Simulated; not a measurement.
# Zn3N: candidate structures, part 2 of 4

Aim: relax 2 candidate structures of Zn3N by the same steps and rank them by energy.

DFT PBE, scalar-relativistic, plane waves, PAW. Earlier steps stand in the parts before.

### 3 The relaxation (candidate A)

input.yaml reads:

```yaml
crystal:
  lattice:
    - [4.6742964729, 0.0, 0.0]
    - [0.0, 4.6742964729, 0.0]
    - [0.0, 0.0, 4.6742964729]
  atoms:
    - { symbol: Zn, position: [0.0, 0.5, 0.25] }
    - { symbol: Zn, position: [0.0, 0.5, 0.75] }
    - { symbol: Zn, position: [0.25, 0.0, 0.5] }
    - { symbol: Zn, position: [0.75, 0.0, 0.5] }
    - { symbol: Zn, position: [0.5, 0.75, 0.0] }
    - { symbol: Zn, position: [0.5, 0.25, 0.0] }
    - { symbol: "N", position: [0.0, 0.0, 0.0] }
    - { symbol: "N", position: [0.5, 0.5, 0.5] }
basis:
  ecutwfc: 420
kpoints:
  mp_grid: { grid: [8, 8, 8] }
hamiltonian:
  xc: pbe
scf:
  occupations: { method: gaussian, width: 0.1 }
output:
  forces: true
  stress: true
  eigenvalues: true
relax:
  adjacent_minimum: "off"
  f_tol: 0.01
  max_steps: 80
  cell: { stress_tol: 0.05 }
```

Started as:

```
dft run input.yaml --threads 1 --pin off --max-ram 2560MiB --backend cpu --events-out ev --progress --plain --runs-dir out
```

Output:

```text
Warning: RAYON_NUM_THREADS=1 ignored (pool sized by the plan → 1); use --threads N
Engine: dft, aarch64-unknown-linux-gnu
Pseudopotentials: kind: paw
Pseudopotential: Zn, paw, valence charge 12, recommended cutoff 420 eV (normal), Zn.paw
Pseudopotential: N, paw, valence charge 5, recommended cutoff 420 eV (normal), N.paw
Functional definition: PBE
  parameter kappa = 0.804
  parameter beta = 0.06672455060314922
  exchange = pbe_x(kappa = kappa, mu = beta*pi^2/3)
  correlation = pbe_c(beta = beta)
Crystal: 8 atoms, lattice volume = 102.129 Å³
Basis set: ecut = 420 eV, 2007 PW (Γ), exchange–correlation on 64×64×64 points (8 copies of the dense FFT grid, shifted against one another)
Bands: 50, of which v1, the nominal top of the filled ones, is band 41 counted from 1 (40 counted from 0)
Symmetry: 48 space group operations
Space group: Pm-3n (ITA 223), of the structure as read, at distance tolerance 4.7e-5 Å
k-points: 35 of 512
Non-local potential: Zn, projectors of the file, l = 0: 2, l = 1: 2, l = 2: 3, l = 3: 1
Non-local potential: N, projectors of the file, l = 0: 2, l = 1: 2, l = 2: 1
PAW form: soft (Blöchl's): semilocal exchange-correlation on the pseudo side does not see the compensation charge
PAW one-centre angular grid: Zn, 590 points (default); XC on 64 Gauss nodes
PAW one-centre angular grid: N, 110 points (default); XC on 64 Gauss nodes
Initial density: superposition of atomic densities (neutral atoms: chi_scale 0, normalization atom), corrected by the library's trained network
Initial wavefunctions: pseudopotential atomic-orbital guess
Functional: x = pbe(κ = 0.804, μ = 0.2195149727645171), c = pbe(β = 0.06672455060314922)
SCF iter   1: F=—  HF=-20675.660775 eV  |F-HF|=—  |Δ(HF+E_count)|=         —  Δρ=1.92e-3  dr2=2.93e-3  ethr=1.77e-3  ⟨swp⟩=8.4  Hψ=7589  notcnv=0  defer=10
preconditioner: auto → Kerker (q_TF=auto, 2.630 Å⁻¹)  [metal: Δε(μ)=0.081 eV  Ē_g=10.370 eV  σ=0.100 eV  W_gap=0.42  n_scr=26 (ndim 8)  ℏωp=33.3 eV  f_vac=0.000  D(μ)=2.74/eV (n_scr^D=18)]
SCF iter   2: F=—  HF=-20675.661524 eV  |F-HF|=—  |Δ(HF+E_count)|=   7.49e-4  Δρ=9.03e-4  dr2=6.17e-4  ethr=3.58e-6  ⟨swp⟩=2.0  Hψ=3449  notcnv=0  defer=16
SCF iter   3: F=—  HF=-20675.661561 eV  |F-HF|=—  |Δ(HF+E_count)|=   3.75e-5  Δρ=5.46e-4  dr2=2.55e-4  ethr=7.53e-7  ⟨swp⟩=2.0  Hψ=2940  notcnv=0  defer=16
SCF iter   4: F=—  HF=-20675.661549 eV  |F-HF|=—  |Δ(HF+E_count)|=   1.22e-5  Δρ=1.92e-4  dr2=1.29e-5  ethr=3.11e-7  ⟨swp⟩=2.0  Hψ=2884  notcnv=0  defer=16
SCF iter   5: F=—  HF=-20675.661433 eV  |F-HF|=—  |Δ(HF+E_count)|=   1.16e-4  Δρ=4.37e-5  dr2=1.39e-6  ethr=1.57e-8  ⟨swp⟩=2.0  Hψ=2808  notcnv=0  defer=16
SCF iter   6: F=—  HF=-20675.661433 eV  |F-HF|=—  |Δ(HF+E_count)|=   9.40e-8  Δρ=1.17e-5  dr2=1.28e-7  ethr=1.70e-9  ⟨swp⟩=2.0  Hψ=3066  notcnv=0  defer=16
SCF iter   7: F=-20675.661433 eV  HF=-20675.661433 eV  |F-HF|=3.25e-9  |Δ(HF+E_count)|=   5.08e-9  Δρ=2.98e-6  dr2=7.59e-9  ethr=1.22e-10  ⟨swp⟩=8.1  Hψ=7017  notcnv=0
SCF 1 converged in 7 iterations: F = -20675.661433 eV  dr2 = 7.59e-9
relax step   1: F+E_penalty+E_count = -20675.66143278 eV  Δ(F+E_penalty+E_count) = +0.000e0 eV  max|allowed force component| = 1.038e-16 eV/Å  Δτ_max = 0.0000 Å  P = +3.215 GPa  Ω = 102.129 Å³  (7 SCF iters, dr2 threshold 1.00e-7 eV, accepted)
Crystal: 8 atoms, lattice volume = 104.453 Å³
Initial density: handed on by an earlier stage of this run
Initial wavefunctions: those handed on with the density
iter 1 solved again at ethr=2.05e-6 eV; its pass at ethr=3.10e-3 eV (dr2=1.68e-3 eV) is discarded
SCF iter   1: F=—  HF=-20675.686065 eV  |F-HF|=—  |Δ(HF+E_count)|=         —  Δρ=1.57e-3  dr2=1.66e-3  ethr=2.05e-6  ⟨swp⟩=3.0  Hψ=9033  notcnv=0
preconditioner: auto → Kerker (q_TF=auto, 2.620 Å⁻¹)  [metal: Δε(μ)=0.087 eV  Ē_g=10.285 eV  σ=0.100 eV  W_gap=0.45  n_scr=26 (ndim 8)  ℏωp=32.9 eV  f_vac=0.000  D(μ)=2.71/eV (n_scr^D=18)]
SCF iter   2: F=—  HF=-20675.685720 eV  |F-HF|=—  |Δ(HF+E_count)|=   3.45e-4  Δρ=5.64e-4  dr2=2.86e-4  ethr=2.03e-6  ⟨swp⟩=2.1  Hψ=2740  notcnv=0
SCF iter   3: F=—  HF=-20675.685458 eV  |F-HF|=—  |Δ(HF+E_count)|=   2.62e-4  Δρ=3.75e-4  dr2=1.20e-4  ethr=3.49e-7  ⟨swp⟩=2.0  Hψ=2710  notcnv=0
SCF iter   4: F=—  HF=-20675.685424 eV  |F-HF|=—  |Δ(HF+E_count)|=   3.39e-5  Δρ=1.07e-4  dr2=9.80e-6  ethr=1.46e-7  ⟨swp⟩=2.2  Hψ=2983  notcnv=0
iter 5 did not close the SCF: its close was put off for the readings that it lacked (scf_convergence_deferred on its scf_iter line)
SCF iter   5: F=-20675.685426 eV  HF=-20675.685426 eV  |F-HF|=2.15e-7  |Δ(HF+E_count)|=   1.73e-6  Δρ=2.60e-5  dr2=6.40e-7  ethr=1.20e-8  ⟨swp⟩=2.6  Hψ=3104  notcnv=0
SCF iter   6: F=-20675.685426 eV  HF=-20675.685426 eV  |F-HF|=2.08e-8  |Δ(HF+E_count)|=   4.13e-8  Δρ=5.78e-6  dr2=3.50e-8  ethr=7.80e-10  ⟨swp⟩=2.2  Hψ=6532  notcnv=0
SCF 2 converged in 6 iterations: F = -20675.685426 eV  dr2 = 3.50e-8
relax step   2: F+E_penalty+E_count = -20675.68542616 eV  Δ(F+E_penalty+E_count) = -2.399e-2 eV  max|allowed force component| = 1.249e-16 eV/Å  Δτ_max = 0.0000 Å  P = +0.796 GPa  Ω = 104.453 Å³  energy of the carried Pulay correction = -4.735e-3 eV  (6 SCF iters, dr2 threshold 8.00e-7 eV, accepted)
Crystal: 8 atoms, lattice volume = 105.241 Å³
Basis set: ecut = 420 eV, 2103 PW (Γ), exchange–correlation on 64×64×64 points (8 copies of the dense FFT grid, shifted against one another)
iter 1 solved again at ethr=4.96e-7 eV; its pass at ethr=3.10e-3 eV (dr2=4.06e-4 eV) is discarded
SCF iter   1: F=—  HF=-20675.686120 eV  |F-HF|=—  |Δ(HF+E_count)|=         —  Δρ=5.01e-4  dr2=1.66e-4  ethr=4.96e-7  ⟨swp⟩=2.0  Hψ=7573  notcnv=0
preconditioner: auto → Kerker (q_TF=auto, 2.617 Å⁻¹)  [metal: Δε(μ)=0.090 eV  Ē_g=10.235 eV  σ=0.100 eV  W_gap=0.46  n_scr=26 (ndim 8)  ℏωp=32.8 eV  f_vac=0.000  D(μ)=2.70/eV (n_scr^D=18)]
SCF iter   2: F=—  HF=-20675.685910 eV  |F-HF|=—  |Δ(HF+E_count)|=   2.10e-4  Δρ=1.84e-4  dr2=3.02e-5  ethr=2.03e-7  ⟨swp⟩=2.0  Hψ=2643  notcnv=0
SCF iter   3: F=—  HF=-20675.685899 eV  |F-HF|=—  |Δ(HF+E_count)|=   1.05e-5  Δρ=1.19e-4  dr2=1.21e-5  ethr=3.68e-8  ⟨swp⟩=2.1  Hψ=2761  notcnv=0
SCF iter   4: F=—  HF=-20675.685896 eV  |F-HF|=—  |Δ(HF+E_count)|=   3.41e-6  Δρ=3.54e-5  dr2=1.05e-6  ethr=1.48e-8  ⟨swp⟩=2.1  Hψ=2965  notcnv=0
iter 5 did not close the SCF: its close was put off for the readings that it lacked (scf_convergence_deferred on its scf_iter line)
SCF iter   5: F=-20675.685896 eV  HF=-20675.685896 eV  |F-HF|=1.65e-8  |Δ(HF+E_count)|=   1.70e-7  Δρ=7.93e-6  dr2=6.34e-8  ethr=1.28e-9  ⟨swp⟩=2.5  Hψ=3108  notcnv=0
SCF iter   6: F=-20675.685896 eV  HF=-20675.685896 eV  |F-HF|=1.98e-9  |Δ(HF+E_count)|=   5.66e-9  Δρ=1.58e-6  dr2=2.77e-9  ethr=7.73e-11  ⟨swp⟩=1.1  Hψ=5093  notcnv=0
SCF 3 converged in 6 iterations: F = -20675.685896 eV  dr2 = 2.77e-9
relax step   3: F+E_penalty+E_count = -20675.68589618 eV  Δ(F+E_penalty+E_count) = -4.700e-4 eV  max|allowed force component| = 1.908e-16 eV/Å  Δτ_max = 0.0000 Å  P = +0.043 GPa  Ω = 105.241 Å³  energy of the carried Pulay correction = -6.317e-3 eV  (6 SCF iters, dr2 threshold 8.00e-7 eV, accepted)
Initial wavefunctions: pseudopotential atomic-orbital guess (no wavefunctions were taken with the density)
iter 1 solved again at ethr=2.30e-7 eV; its pass at ethr=3.10e-3 eV (dr2=1.88e-4 eV) is discarded
SCF iter   1: F=—  HF=-20675.691499 eV  |F-HF|=—  |Δ(HF+E_count)|=         —  Δρ=6.02e-4  dr2=1.20e-5  ethr=2.30e-7  ⟨swp⟩=3.0  Hψ=12076  notcnv=0
preconditioner: auto → Kerker (q_TF=auto, 2.617 Å⁻¹)  [metal: Δε(μ)=0.090 eV  Ē_g=10.230 eV  σ=0.100 eV  W_gap=0.46  n_scr=26 (ndim 8)  ℏωp=32.8 eV  f_vac=0.000  D(μ)=2.70/eV (n_scr^D=18)]
SCF iter   2: F=—  HF=-20675.692413 eV  |F-HF|=—  |Δ(HF+E_count)|=   9.14e-4  Δρ=3.15e-4  dr2=5.76e-6  ethr=1.46e-8  ⟨swp⟩=2.0  Hψ=3121  notcnv=0
SCF iter   3: F=—  HF=-20675.692744 eV  |F-HF|=—  |Δ(HF+E_count)|=   3.31e-4  Δρ=7.56e-5  dr2=1.65e-7  ethr=7.02e-9  ⟨swp⟩=2.0  Hψ=2758  notcnv=0
SCF iter   4: F=—  HF=-20675.692765 eV  |F-HF|=—  |Δ(HF+E_count)|=   2.07e-5  Δρ=7.95e-6  dr2=5.10e-8  ethr=2.01e-10  ⟨swp⟩=2.0  Hψ=3186  notcnv=0
SCF iter   5: F=—  HF=-20675.692765 eV  |F-HF|=—  |Δ(HF+E_count)|=   6.31e-8  Δρ=1.94e-6  dr2=1.00e-9  ethr=6.22e-11  ⟨swp⟩=2.0  Hψ=2937  notcnv=0
SCF iter   6: F=-20675.692765 eV  HF=-20675.692765 eV  |F-HF|=1.24e-9  |Δ(HF+E_count)|=   6.04e-9  Δρ=6.10e-7  dr2=2.58e-11  ethr=1.00e-12  ⟨swp⟩=4.1  Hψ=8610  notcnv=0
SCF 4 converged in 6 iterations: F = -20675.692765 eV  dr2 = 2.58e-11
relax step   4: F+E_penalty+E_count = -20675.69276499 eV  Δ(F+E_penalty+E_count) = -6.869e-3 eV  max|allowed force component| = 1.956e-16 eV/Å  Δτ_max = 0.0000 Å  P = +0.099 GPa  Ω = 105.241 Å³  stress off target by 9.86e-2 GPa  SCF on the basis re-selected at this cell (its energy is not comparable with the rows above)  (6 SCF iters)
basis re-selected at this cell: Δ(F+E_penalty+E_count) = -6.869e-3 eV, ΔP = +0.056 GPa vs the last step (what re-selecting the basis moved, of the pressure what is left beyond the Pulay correction that the steps carried, after the strain that the cell walked since its last selection, with what the two solves' SCF thresholds leave and, on support functions, any second-order correction that the steps lacked; it is no measure of the basis error at this ecutwfc). This SCF's stress stands 9.86e-2 GPa from its target on what of the cell is left free (relax.cell.stress_tol is 5.00e-2 GPa) and its largest allowed force component is 1.96e-16 eV/Å (relax.f_tol is 1.00e-2 eV/Å): not within both, so this SCF does not close the relaxation
Crystal: 8 atoms, lattice volume = 105.345 Å³
iter 1 solved again at ethr=6.47e-9 eV; its pass at ethr=3.10e-3 eV (dr2=5.31e-6 eV) is discarded
SCF iter   1: F=—  HF=-20675.692775 eV  |F-HF|=—  |Δ(HF+E_count)|=         —  Δρ=6.48e-5  dr2=2.80e-6  ethr=6.47e-9  ⟨swp⟩=2.7  Hψ=7374  notcnv=0
preconditioner: auto → Kerker (q_TF=auto, 2.617 Å⁻¹)  [metal: Δε(μ)=0.090 eV  Ē_g=10.226 eV  σ=0.100 eV  W_gap=0.47  n_scr=26 (ndim 8)  ℏωp=32.8 eV  f_vac=0.000  D(μ)=2.70/eV (n_scr^D=18)]
SCF iter   2: F=—  HF=-20675.692597 eV  |F-HF|=—  |Δ(HF+E_count)|=   1.79e-4  Δρ=2.31e-5  dr2=4.78e-7  ethr=3.42e-9  ⟨swp⟩=2.0  Hψ=2788  notcnv=0
SCF iter   3: F=—  HF=-20675.692596 eV  |F-HF|=—  |Δ(HF+E_count)|=   1.75e-7  Δρ=1.59e-5  dr2=2.17e-7  ethr=5.83e-10  ⟨swp⟩=2.1  Hψ=2837  notcnv=0
iter 4 did not close the SCF: its close was put off for the readings that it lacked (scf_convergence_deferred on its scf_iter line)
SCF iter   4: F=-20675.692596 eV  HF=-20675.692596 eV  |F-HF|=4.62e-10  |Δ(HF+E_count)|=   6.33e-8  Δρ=4.44e-6  dr2=1.67e-8  ethr=2.64e-10  ⟨swp⟩=2.3  Hψ=2867  notcnv=0
iter 5 did not close the SCF: its close was put off for the readings that it lacked (scf_convergence_deferred on its scf_iter line)
SCF iter   5: F=-20675.692596 eV  HF=-20675.692596 eV  |F-HF|=1.31e-10  |Δ(HF+E_count)|=   3.09e-9  Δρ=9.20e-7  dr2=8.94e-10  ethr=2.04e-11  ⟨swp⟩=2.6  Hψ=3132  notcnv=0
SCF iter   6: F=-20675.692596 eV  HF=-20675.692596 eV  |F-HF|=3.64e-12  |Δ(HF+E_count)|=  6.55e-11  Δρ=2.14e-7  dr2=4.82e-11  ethr=1.09e-12  ⟨swp⟩=1.6  Hψ=5301  notcnv=0
SCF 5 converged in 6 iterations: F = -20675.692596 eV  dr2 = 4.82e-11
relax step   5: F+E_penalty+E_count = -20675.69259630 eV  Δ(F+E_penalty+E_count) = +1.687e-4 eV  max|allowed force component| = 2.168e-16 eV/Å  Δτ_max = 0.0000 Å  P = +0.003 GPa  Ω = 105.345 Å³  energy of the carried Pulay correction = -2.016e-4 eV  (6 SCF iters, dr2 threshold 2.43e-8 eV, accepted)
iter 1 solved again at ethr=1.74e-7 eV; its pass at ethr=3.10e-3 eV (dr2=1.42e-4 eV) is discarded
SCF iter   1: F=—  HF=-20675.693044 eV  |F-HF|=—  |Δ(HF+E_count)|=         —  Δρ=6.22e-6  dr2=6.79e-9  ethr=1.74e-7  ⟨swp⟩=3.0  Hψ=12157  notcnv=0
eigensolver tolerance schedule: the retry pair's looser diagonalisation over-reported the residual by 20984.52 of it (diagonalisation noise at an unbounded share of the residual, at the tolerance the schedule requests for it); recorded, not acted on — ethr = c·dr2/N_el stays at c = 1.0e-1
preconditioner: auto → Kerker (q_TF=auto, 2.617 Å⁻¹)  [metal: Δε(μ)=0.090 eV  Ē_g=10.225 eV  σ=0.100 eV  W_gap=0.47  n_scr=26 (ndim 8)  ℏωp=32.8 eV  f_vac=0.000  D(μ)=2.70/eV (n_scr^D=18)]
SCF iter   2: F=—  HF=-20675.692865 eV  |F-HF|=—  |Δ(HF+E_count)|=   1.79e-4  Δρ=4.54e-6  dr2=7.67e-9  ethr=8.28e-12  ⟨swp⟩=3.2  Hψ=4622  notcnv=0
SCF iter   3: F=—  HF=-20675.692865 eV  |F-HF|=—  |Δ(HF+E_count)|=   8.95e-9  Δρ=1.01e-6  dr2=3.64e-10  ethr=8.28e-12  ⟨swp⟩=3.0  Hψ=3431  notcnv=0
SCF iter   4: F=—  HF=-20675.692865 eV  |F-HF|=—  |Δ(HF+E_count)|=  1.82e-11  Δρ=2.80e-7  dr2=7.29e-11  ethr=1.00e-12  ⟨swp⟩=2.0  Hψ=3179  notcnv=0
iter 5 did not close the SCF: its close was put off for the readings that it lacked (scf_convergence_deferred on its scf_iter line)
SCF iter   5: F=-20675.692865 eV  HF=-20675.692865 eV  |F-HF|=7.28e-12  |Δ(HF+E_count)|=  5.09e-11  Δρ=9.06e-8  dr2=2.40e-12  ethr=1.00e-12  ⟨swp⟩=1.5  Hψ=2188  notcnv=0
SCF iter   6: F=-20675.692865 eV  HF=-20675.692865 eV  |F-HF|=7.28e-12  |Δ(HF+E_count)|=    0.00e0  Δρ=2.29e-8  dr2=1.63e-13  ethr=1.00e-12  ⟨swp⟩=3.3  Hψ=6318  notcnv=0
SCF 6 converged in 6 iterations: F = -20675.692865 eV  dr2 = 1.63e-13
relax step   6: F+E_penalty+E_count = -20675.69286543 eV  Δ(F+E_penalty+E_count) = -2.691e-4 eV  max|allowed force component| = 1.859e-16 eV/Å  Δτ_max = 0.0000 Å  P = +0.003 GPa  Ω = 105.345 Å³  stress off target by 2.81e-3 GPa  SCF on the basis re-selected at this cell (its energy is not comparable with the rows above)  (6 SCF iters)
basis re-selected at this cell: Δ(F+E_penalty+E_count) = -2.691e-4 eV, ΔP = +0.000 GPa vs the last step (what re-selecting the basis moved, of the pressure what is left beyond the Pulay correction that the steps carried, after the strain that the cell walked since its last selection, with what the two solves' SCF thresholds leave and, on support functions, any second-order correction that the steps lacked; it is no measure of the basis error at this ecutwfc). This SCF's stress stands 2.81e-3 GPa from its target on what of the cell is left free (relax.cell.stress_tol is 5.00e-2 GPa) and its largest allowed force component is 1.86e-16 eV/Å (relax.f_tol is 1.00e-2 eV/Å): within both
SCF converged after 6 iterations
Free energy (F): -20675.692865 eV
Harris-Foulkes:  -20675.692865 eV  (|F-HF|=7.28e-12)
Internal energy: -20675.679386 eV  (E = F + TS)
E sigma→0 (E₀):  -20675.686126 eV
Entropy (-TS):   -0.013480 eV (-1.685 meV/atom)
Fermi energy:    10.736879 eV
--- Per-component energies (eV) ---
  E_band       = 301.659037
  E_kinetic    = 1028.524312
  E_local      = -9582.834054  (includes V_loc(G=0)·N_el)
  E_nonlocal   = 3766.825708
  E_hartree    = 3973.873140
  E_xc         = -940.904904
  E_vxc        = -461.017297  (∫ρ·V_xc dr)
  E_paw        = -11207.539805  (= ΣΔE_a)
  E_vpaw       = -2397.583685  (= ΣTr[D̂ρ^β])
  E_aug_tail   = -0.002220  (compensation charges beyond the density's cutoff)
  E_ewald      = -7713.621563
  E_smearing   = -0.013480  (= −TS)
  E_closure    = -0.000000  (closes the sum)
  Σ components = -20675.692865   (vs F -20675.692865, Δ=0.00e0)
--- Forces (eV/Å), atoms counted from 1 ---
  atom   1  Zn     0.00000000     0.00000000     0.00000000
  atom   2  Zn    -0.00000000    -0.00000000    -0.00000000
  atom   3  Zn    -0.00000000     0.00000000    -0.00000000
  atom   4  Zn     0.00000000    -0.00000000     0.00000000
  atom   5  Zn     0.00000000    -0.00000000     0.00000000
  atom   6  Zn    -0.00000000     0.00000000    -0.00000000
  atom   7  N      0.00000000    -0.00000000     0.00000000
  atom   8  N      0.00000000    -0.00000000    -0.00000000
  max |Σ_I F_I| component: 6.71e-17 eV/Å
--- Stress (GPa, compression-positive) ---
        0.002807      -0.000000       0.000000
       -0.000000       0.002807       0.000000
        0.000000       0.000000       0.002807
  P = ⅓ Tr σ = 0.0028 GPa (0.028 kbar)
--- Band table (eV; the first three rows and the last of 35) ---
  k-point 0: bands = ["-3.7335", "-2.8571", "1.9925", "1.9995", "1.9995", "2.3536", "2.3536", "2.3536", "2.6554", "2.6554", "2.6554", "2.8603", "3.0770", "3.0770", "3.0770", "3.1043", "3.1043", "3.4587", "3.4587", "3.4587", "3.5466", "3.5525", "3.5525", "3.5525", "3.5830", "3.5830", "3.6790", "3.6790", "3.6790", "3.6857", "3.6857", "3.6857", "4.2370", "6.1910", "6.1910", "6.1910", "7.3598", "7.3598", "8.7095", "8.7095", "8.7095", "13.1280", "13.1280", "13.6554", "13.6554", "13.6554", "14.6889", "15.0609", "15.0609", "15.0609"]
  k-point 1: bands = ["-3.6874", "-2.8727", "1.9609", "1.9857", "2.0699", "2.3701", "2.3701", "2.3872", "2.6065", "2.6748", "2.6748", "2.8721", "3.0454", "3.0454", "3.0755", "3.0997", "3.1270", "3.3809", "3.4475", "3.4518", "3.4518", "3.5066", "3.5066", "3.5620", "3.5689", "3.6233", "3.6784", "3.6784", "3.6885", "3.6982", "3.7335", "3.7335", "4.2562", "5.5706", "6.2682", "6.2682", "7.4097", "8.2034", "8.6210", "8.6210", "8.7882", "12.2848", "13.0120", "13.3072", "13.5083", "13.5083", "14.3429", "14.3429", "15.1764", "15.4043"]
  k-point 2: bands = ["-3.5596", "-2.9262", "1.8768", "1.9394", "2.2754", "2.4134", "2.4134", "2.4696", "2.5334", "2.7256", "2.7256", "2.9052", "2.9814", "2.9814", "3.0618", "3.0675", "3.1531", "3.1902", "3.3722", "3.3722", "3.4111", "3.4760", "3.4760", "3.5235", "3.5390", "3.5937", "3.6727", "3.6727", "3.7062", "3.7169", "3.8168", "3.8168", "4.2684", "4.8657", "6.4879", "6.4879", "7.6337", "8.3631", "8.3631", "9.0075", "9.4347", "11.0706", "12.2300", "13.1316", "13.1316", "13.7271", "13.8591", "13.8591", "15.5184", "16.3199"]
  k-point 34: bands = ["-2.9667", "-2.9667", "2.7750", "2.7750", "2.7750", "2.7750", "2.7750", "2.7750", "2.8605", "2.8605", "2.8605", "2.8605", "2.8605", "2.8605", "3.0293", "3.0293", "3.0293", "3.0293", "3.0293", "3.0293", "3.1201", "3.1201", "3.1201", "3.1201", "3.4867", "3.4867", "3.4867", "3.4867", "3.4867", "3.4867", "3.4882", "3.4882", "5.1371", "5.1371", "5.1371", "5.1371", "5.1371", "5.1371", "11.4709", "11.4709", "11.4709", "11.4709", "11.4709", "11.4709", "12.4811", "12.4811", "19.3567", "19.3567", "19.3567", "19.3567"]
--- Relaxed structure (4 steps of the walk, 4 accepted, 2 SCFs on fresh bases) ---
  F+E_penalty+E_count = -20675.69286543 eV   max|allowed force component| = 1.859e-16 eV/Å   (the final SCF, on the basis selected at the relaxed cell)
  cell:  # Å, volume = 105.3453 Å³
    - [4.722859483483214, -4.0524775913148085e-34, 7.623472696532808e-35]
    - [-4.0524775913148085e-34, 4.722859483483214, 0.0]
    - [7.623472696532808e-35, 0.0, 4.722859483483214]
  atoms:
    - { symbol: Zn, position: [-2.159379110328129e-36, 0.5, 0.25] }
    - { symbol: Zn, position: [-3.6494848193806426e-35, 0.5, 0.75] }
    - { symbol: Zn, position: [0.25, -6.738335807632617e-35, 0.5] }
    - { symbol: Zn, position: [0.75, -9.31349598889349e-35, 0.5] }
    - { symbol: Zn, position: [0.5, 0.75, -2.811216531209786e-35] }
    - { symbol: Zn, position: [0.5, 0.25, -5.794110407836962e-36] }
    - { symbol: N, position: [6.050285196701979e-35, 2.0172088086543504e-35, -1.0944430770358708e-35] }
    - { symbol: N, position: [0.5, 0.5, 0.5] }
```

Wall time 70 s (1 thread of Arm Neoverse V2, shared host); peak memory 0.44 GiB.

Relaxation path:

| step | E - E(step 1) (eV/cell) | largest force component (eV/Å) | pressure (GPa) | volume (Å³) |
| --- | --- | --- | --- | --- |
| 1 | 0.0000 | 0.0000 | 3.22 | 102.13 |
| 2 | -0.0240 | 0.0000 | 0.80 | 104.45 |
| 3 | -0.0245 | 0.0000 | 0.04 | 105.24 |
| 4 | -0.0313 | 0.0000 | 0.10 | 105.24 |
| 5 | -0.0312 | 0.0000 | 0.00 | 105.35 |
| 6 | -0.0314 | 0.0000 | 0.00 | 105.35 |

Step 1 is the start. Steps 4, 6 each repeat the geometry before them on a plane-wave basis chosen anew, so the energy can jump there without any move.

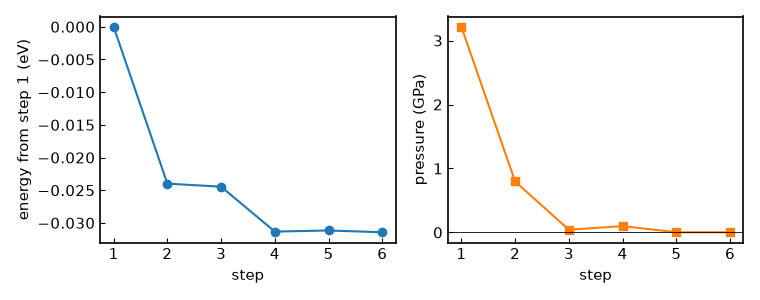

Energy and pressure along the relaxation.

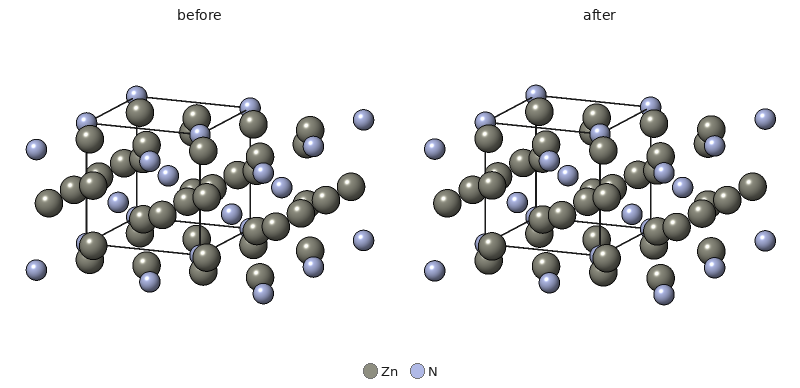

The structure before (left) and after (right) the relaxation, drawn at the same scale. The change is too small to see at this scale.

|  | before | after | change |
| --- | --- | --- | --- |
| a (Å) | 4.674 | 4.723 | +1.0 % |
| b (Å) | 4.674 | 4.723 | +1.0 % |
| c (Å) | 4.674 | 4.723 | +1.0 % |
| volume (Å³/atom) | 12.77 | 13.17 | +3.1 % |
| shortest distance (Å) | 2.337 | 2.361 | +1.0 % |
| space group (0.01 Å) | Pm-3n | Pm-3n | same |

Forces and stress were held to the start's 48 operations: a distortion of lower symmetry was not tested.

(Part 2 of 4 ends here.)
